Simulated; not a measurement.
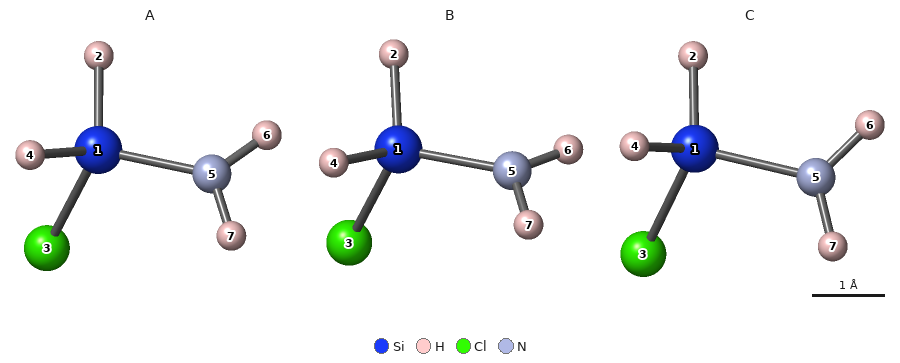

3 geometries from one relaxation of SiNH₄Cl, in shuffled order. The picture is a ball-and-stick view, seen at a tilt.

The run prepares the start of a later molecular dynamics calculation, from a guessed geometry.

These are results of RKS BHLYP-D4/def2-SVPD, not measurements. Set-up: no spin polarisation; force threshold 0.02 eV/Å; at most 40 steps.

Question: Order the frames from highest to lowest energy.

Answer: C, A, B. They are steps 0, 3, 7, at +43.4 kJ/mol, +2.57 kJ/mol relative to the last. The largest move after the best rigid fit is that of H6, 0.54 Å. By element the largest moves are H 0.54 Å, Cl 0.20 Å, N 0.12 Å, Si 0.07 Å. Some distances before and after: Si1–N5 1.819 → 1.707 Å, N5–H6 1.060 → 1.004 Å, Si1–Cl3 2.130 → 2.098 Å, Si1–H2 1.460 → 1.470 Å. Among the angles between lasting bonds that change: H6–N5–H7 120.0° → 112.0°, Cl3–Si1–N5 109.5° → 114.2°, H2–Si1–H4 109.5° → 113.9°. Over 6 accepted moves (7 points after the start) the energy falls by 43.4 kJ/mol. The largest force component goes from 2.4 to 0.0096 eV/Å. The line search rejected the trial step at point 5 of the run, counted from 0.

The BHLYP-D4/def2-SVPD relaxation behind this (7 atoms in its input) needed 17 s of wall time on 2 threads of Arm Neoverse V2, with a peak memory of 0.2 GiB. Command: `dft run input.yaml --threads 2 --pin off --max-ram 3072MiB --backend cpu --events-out ev --progress --plain --runs-dir out`. The host was shared, so the time is rough. The program was a development build.
